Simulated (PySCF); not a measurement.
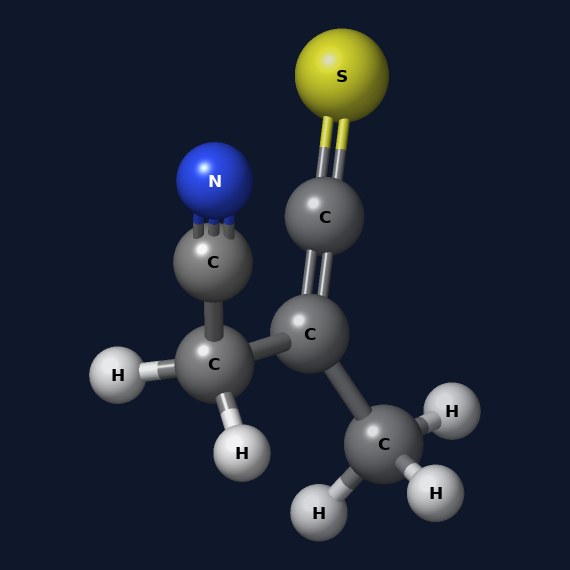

Rendered structure (ball-and-stick style). Multiple sticks mark multiple bonds (one Kekulé form).

Geometry: an image of a reaction path computed with GFN2-xTB, not a minimum.

**Give the formula.**

C₅H₅NS, 12 atoms: 5 carbon, 5 hydrogen, 1 nitrogen and 1 sulfur.

**Count the bonded pairs by element.**

5 C–H, 4 C–C, 1 C–S, 1 C–N.

**Name some functional groups or characteristic bonds that it holds.**

Among them: nitrile.

Cost: the PBE0/pcSseg-1 NMR shielding run behind this (12 atoms in its input) took 23 s on one thread (processor not recorded).
